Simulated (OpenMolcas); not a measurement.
# Excited-state calculation, with input and output: NH3 (part 1 of 3)

System: NH3, SMILES N.
Method: CASPT2/ANO-XS-VDZ, DKH2 (OpenMolcas 26.06).

The geometry comes from this level: PBE0-D4/def2-TZVP.

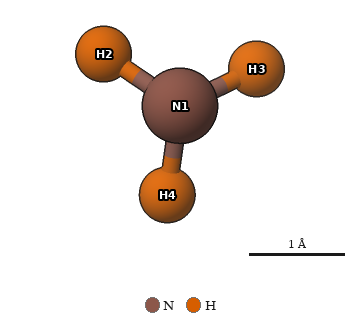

*The structure (ball-and-stick view, seen on its broad side; atoms are numbered from 1 in the order of the input).*

Bond lengths as drawn: H–N 1.01 Å.

**The input**
```
&gateway
coord=geom.xyz
basis=ANO-XS-VDZ
group=NoSym
&seward
relativistic=R02E00
&rasscf
fileorb=$CurrDir/step2.RasOrb
spin=1
nactel=8 0 0
inactive=1
ras2=7
ciroot=4 4 1
orblisting=Nothing
orbappear=Compact
&caspt2
multistate=all
imaginary=0.2
```

**File geom.xyz**
```
4

N     -0.069910     0.249470     0.110930
H      0.490470    -0.301820     0.749180
H     -0.887480    -0.301940    -0.118910
H      0.466920     0.354280    -0.741200
```

Run as:
```bash
export MOLCAS_MEM=1860
pymolcas step9.inp > step9.log
```

**What the program printed**
```
--- Start Module: gateway ---

                                              &GATEWAY

                       available to each process: 1.9 GB of memory, 1 thread

++    Symmetry information:
      ---------------------

                    Character Table for C1

                             E
                    a        1  x, y, xy, Rz, z, xz, Ry, yz, Rx, I
--

++    Basis set information:
      ----------------------

      Basis set label: N.ANO-XS...3S2P.

      Electronic valence basis set:
      ------------------
      Associated Effective Charge   7.000000 au
      Associated Actual Charge      7.000000 au
      Nuclear Model: Finite nucleus - Gaussian distribution
        Gaussian exponent, Xi/bohr**(-2):  6.28656E+08

      Shell  nPrim  nBasis  Cartesian Spherical Contaminant
         s       8       3        X
         p       4       2        X

      Basis set label: H.ANO-XS...2S.

      Electronic valence basis set:
      ------------------
      Associated Effective Charge   1.000000 au
      Associated Actual Charge      1.000000 au
      Nuclear Model: Finite nucleus - Gaussian distribution
        Gaussian exponent, Xi/bohr**(-2):  2.12482E+09

      Shell  nPrim  nBasis  Cartesian Spherical Contaminant
         s       4       2        X
--

++    Molecular structure info:
      -------------------------

                    ************************************************
                    **** Cartesian Coordinates / bohr, angstrom ****
                    ************************************************

     Center  Label                x              y              z                     x              y              z
        1      N1              -0.132111       0.471430       0.209627             -0.069910       0.249470       0.110930
        2      H2               0.926854      -0.570357       1.415745              0.490470      -0.301820       0.749180
        3      H3              -1.677094      -0.570584      -0.224707             -0.887480      -0.301940      -0.118910
        4      H4               0.882351       0.669492      -1.400665              0.466920       0.354280      -0.741200

                    ***************************************
                    *    InterNuclear Distances / bohr    *
                    ***************************************

               1 N1            2 H2            3 H3            4 H4
    1 N1       0.000000
    2 H2       1.913491        0.000000
    3 H3       1.913482        3.077601        0.000000
    4 H4       1.913479        3.077559        3.077568        0.000000

                    *******************************************
                    *    InterNuclear Distances / angstrom    *
                    *******************************************

               1 N1            2 H2            3 H3            4 H4
    1 N1       0.000000
    2 H2       1.012576        0.000000
    3 H3       1.012571        1.628596        0.000000
    4 H4       1.012570        1.628574        1.628579        0.000000

                    **************************************
                    *    Valence Bond Angles / degree    *
                    **************************************
                          Atom centers                 Phi
                      2 H2       1 N1       3 H3       107.06
                      2 H2       1 N1       4 H4       107.06
                      3 H3       1 N1       4 H4       107.06
--

            Nuclear Potential Energy             11.94953901 au

--- Stop Module: gateway /rc=_RC_ALL_IS_WELL_ ---

--- Start Module: seward ---

                                              &SEWARD

                       available to each process: 1.9 GB of memory, 1 thread

               SEWARD will generate:
                  Multipole Moment integrals up to order  2
                  Kinetic Energy integrals
                  Nuclear Attraction integrals (finite nuclei - Gaussian type)
                  One-Electron Hamiltonian integrals
                  Velocity integrals
                  Relativistic Douglas-Kroll-Hess integrals:
                    - Parametrization         : EXP
                    - DKH order of Hamiltonian: 2
                    - DKH order of Properties : 0
                         - multipole moment operators
                         - electric potential operators
                         - contact operators
                  Orbital angular momentum around ( -0.1008   0.3598   0.1600 )
                  Velocity quadrupole around ( -0.1008   0.3598   0.1600 )
                  Two-Electron Repulsion integrals

                   Integrals are discarded if absolute value <: 1.00E-14
                   Integral cutoff threshold is set to       <: 1.00E-16

            Nuclear Potential Energy             11.94953901 au

      Basis set specifications :
      Symmetry species         a
      Basis functions           15

--- Stop Module: seward /rc=_RC_ALL_IS_WELL_ ---

--- Start Module: rasscf ---

                                              &RASSCF

                       available to each process: 1.9 GB of memory, 1 thread

      Header of the ONEINT file:
      --------------------------

      OrdInt status: non-squared

      Cartesian coordinates in angstrom:
      -----------------------------------------------------
      No.  Label        X            Y            Z
      -----------------------------------------------------
       1   N1        -0.06991000   0.24947000   0.11093000
       2   H2         0.49047000  -0.30182000   0.74918000
       3   H3        -0.88748000  -0.30194000  -0.11891000
       4   H4         0.46692000   0.35428000  -0.74120000
      -----------------------------------------------------
      Nuclear repulsion energy =   11.94953901

++    Wave function specifications:
      -----------------------------

      Number of closed shell electrons           2
      Number of electrons in active shells       8
      Max number of holes in RAS1 space          0
      Max nr of electrons in RAS3 space          0
      Number of inactive orbitals                1
      Number of active orbitals                  7
      Number of secondary orbitals               7
      Spin quantum number                      0.0
      State symmetry                             1
--

++    Orbital specifications:
      -----------------------

      Symmetry species                           1
                                                 a
      Frozen orbitals                            0
      Inactive orbitals                          1
      Active orbitals                            7
      RAS1 orbitals                              0
      RAS2 orbitals                              7
      RAS3 orbitals                              0
      Secondary orbitals                         7
      Deleted orbitals                           0
      Number of basis functions                 15
--

++    CI expansion specifications:
      ----------------------------

      Number of CSFs                           490
      Number of spin combinations              630
      Number of determinants                  1225
      Number of root(s) required                 4
      Root chosen for geometry opt.              4
      CI roots used                              1     2     3     4
      weights                                0.250 0.250 0.250 0.250
      highest root included in the CI            4
      max. size of the explicit Hamiltonian    200
--

++    Optimization specifications:
      ----------------------------

      RASSCF algorithm: Conventional
      Maximum number of macro iterations       200
      Maximum number of SX iterations          100
      Threshold for RASSCF energy            1.000E-08
      Threshold for max MO rotation          1.000E-01
      Threshold for max BLB element          1.000E-04
      Level shift parameter                  5.000E-01
      Make Quasi-Newton update
--

      The MO-coefficients are taken from the file:
      step2.RasOrb
      Title: RASSCF average (pseudo-natural) orbitals

      Total molecular charge    0.00

      ************************************************************************************************************************
      *                                            Wave function control section                                             *
      ************************************************************************************************************************

                                         RASSCF iterations: Energy and convergence statistics
                                         ----------------------------------------------------

          iter iter root      energy       change     param      element    value   shift minimum  type update hh:mm:ss
 Nr of preliminary CI iterations:   4
        1   1   34    0   -55.71507079    0.00E+00  -5.26E-01*   1   5 1 -4.90E-01*  0.23   0.00    SX    NO    0:00:00
        2   4   21    0   -55.94333026   -2.28E-01*  1.47E-01*   1   5 1 -4.25E-02*  0.00   0.00    SX    NO    0:00:00
        3   3   13    0   -55.96512441   -2.18E-02* -4.09E-02    8  10 1 -1.21E-02*  0.00   0.00    SX    NO    0:00:00
        4   3   13    0   -55.96744069   -2.32E-03*  1.62E-02    7  11 1 -4.86E-03*  0.00   0.00    SX    NO    0:00:00
        5   3   12    0   -55.96778129   -3.41E-04* -1.00E-02    7  11 1 -1.94E-03*  0.00   1.64    LS   YES    0:00:00
        6   4   12    0   -55.96784273   -6.14E-05*  6.04E-04    1  14 1 -3.01E-04*  0.00   1.04    QN   YES    0:00:00
        7   2    7    0   -55.96784324   -5.08E-07* -1.85E-04    2  14 1 -6.33E-05   0.00   1.22    QN   YES    0:00:00
        8   3    9    0   -55.96784328   -3.89E-08*  2.94E-05    1   9 1  6.63E-06   0.00   1.05    QN   YES    0:00:00
        9   1    4    0   -55.96784328   -4.60E-10  -3.60E-06    2  14 1  2.04E-06   0.00   0.94    QN   YES    0:00:00
      Convergence after  9 iterations
       10   1    4    0   -55.96784328   -1.82E-11  -3.60E-06    2   9 1  4.60E-07   0.00   0.94    QN   YES    0:00:00

      ************************************************************************************************************************
                                                      Wave function printout:
                       occupation of active orbitals, and spin coupling of open shells (u,d: Spin up or down)
      ************************************************************************************************************************

      Note: transformation to natural orbitals
      has been made, which may change the order of the CSFs.

      printout of CI-coefficients larger than  0.05 for root  1
      energy=     -56.212239
      conf/sym  1111111     Coeff  Weight
             1  2222000  -0.97767 0.95585
             2  222ud00   0.06135 0.00376
            13  22u20d0  -0.09381 0.00880
            39  2u2200d   0.09381 0.00880
            74  2202020   0.05236 0.00274
           145  2022002   0.05236 0.00274

      printout of CI-coefficients larger than  0.05 for root  2
      energy=     -55.947820
      conf/sym  1111111     Coeff  Weight
             1  2222000  -0.05645 0.00319
             2  222ud00  -0.98031 0.96100
            14  22udud0   0.07507 0.00564
            40  2u2du0d  -0.07507 0.00564

      printout of CI-coefficients larger than  0.05 for root  3
      energy=     -55.855657
      conf/sym  1111111     Coeff  Weight
             4  222u0d0  -0.83811 0.70243
             7  222u00d  -0.51423 0.26443
            17  22ud020   0.06303 0.00397
           148  202u0d2   0.05139 0.00264

      printout of CI-coefficients larger than  0.05 for root  4
      energy=     -55.855656
      conf/sym  1111111     Coeff  Weight
             4  222u0d0   0.51423 0.26443
             7  222u00d  -0.83811 0.70243
            48  2u2d002  -0.06303 0.00397
            83  220u02d  -0.05139 0.00264

      Natural orbitals and occupation numbers for root  1
      sym 1:   1.992092   1.983473   1.983472   1.997637   0.010186   0.016570   0.016570

      Natural orbitals and occupation numbers for root  2
      sym 1:   1.996965   1.981183   1.981183   1.034929   0.959696   0.023022   0.023022

      Natural orbitals and occupation numbers for root  3
      sym 1:   1.993963   1.981417   1.990077   1.014992   0.016241   0.983532   0.019779

      Natural orbitals and occupation numbers for root  4
      sym 1:   1.993941   1.988864   1.982443   1.003908   0.009825   0.025805   0.995214

      ************************************************************************************************************************
      *                                                    Final results                                                     *
      ************************************************************************************************************************

++    Final optimization conditions:
      ------------------------------

      Average CI energy                             -55.96784328
      RASSCF energy for state  4                    -55.85565615
      Super-CI energy                                -0.00000000
      RASSCF energy change                            0.00000000
      Max change in MO coefficients               4.866E-06
      Max non-diagonal density matrix element    -3.597E-06
      Maximum BLB matrix element                  4.600E-07
      (orbital pair   2,   9 in symmetry   1)
      Norm of electronic gradient            8.790E-02
--

      Final state energy(ies):
      ------------------------
```

The OpenMolcas run behind this (4 atoms in its input) took 3.9 s (wall time) on one thread of Arm Neoverse V1. The host was shared, so the time is rough.
